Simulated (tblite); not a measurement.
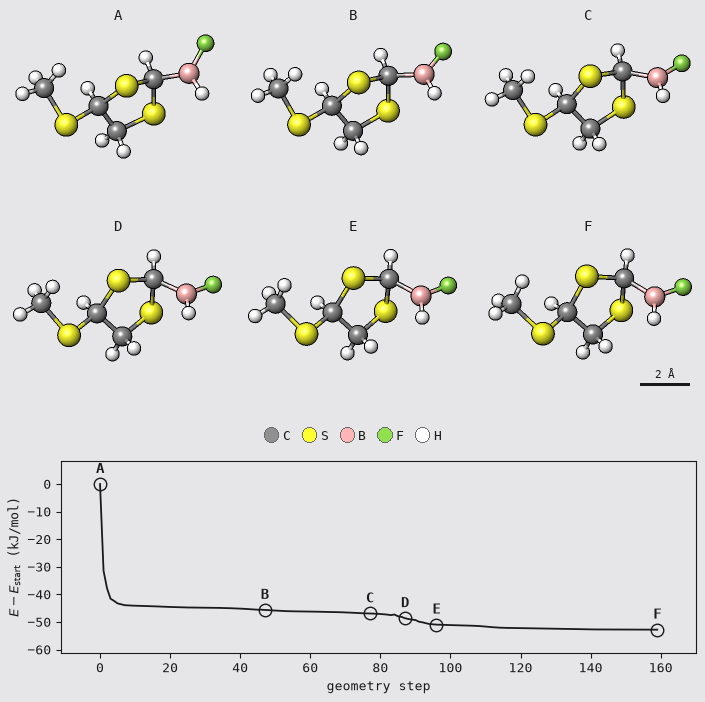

Frames of a relaxation of C₄H₈BFS₃, marked on the history of the run. A ball-and-stick model, seen at a tilt.

Theory: tblite 0.8.0, GFN2-xTB geometry optimisation, gas phase. 

Q: Describe the path.

A: The largest move after the best rigid fit is that of the F atom, 1.42 Å. By element the largest moves are F 1.42 Å, S 1.05 Å, H 0.96 Å, B 0.55 Å, C 0.50 Å. Near-neighbour distances that change, for instance: B–S 2.783 → 2.317 Å, B–F 1.449 → 1.324 Å, C–S 1.805 → 1.851 Å, C–H 1.122 → 1.085 Å. Among the angles between lasting bonds that change: S–C–B 109.3° → 85.1°, B–C–S 109.3° → 123.2°, B–C–H 108.7° → 118.5°. Among other motions, torsion angles change about C–S by about 50°, C–S by about 45°, C–S by about 25°. The energy falls by 52.8 kJ/mol in 159 geometry steps. Cost: 1.5 s on 1 thread of Arm Neoverse V1 (shared host). From step 0 to 47: the F atom moves most (0.39 Å), energy −45.6 kJ/mol. From step 47 to 77: the F atom moves most (0.55 Å), energy −1.28 kJ/mol. From step 77 to 87: the F atom moves most (0.43 Å), energy −1.71 kJ/mol. From step 87 to 96: an H atom moves most (0.23 Å), energy −2.32 kJ/mol. From step 96 to 159: an H atom moves most (0.41 Å), energy −1.83 kJ/mol.

```csv
step,"E − E(0), kJ/mol"
0,0.00
1,-31.43
2,-37.80
3,-41.56
4,-42.33
5,-43.25
6,-43.58
7,-43.89
8,-43.98
9,-44.04
10,-44.08
18,-44.45
26,-44.75
34,-44.88
41,-45.20
49,-45.78
57,-46.14
65,-46.35
73,-46.68
81,-47.18
88,-48.90
96,-50.93
104,-51.24
112,-51.87
120,-52.20
128,-52.32
135,-52.51
143,-52.70
151,-52.74
159,-52.77
```
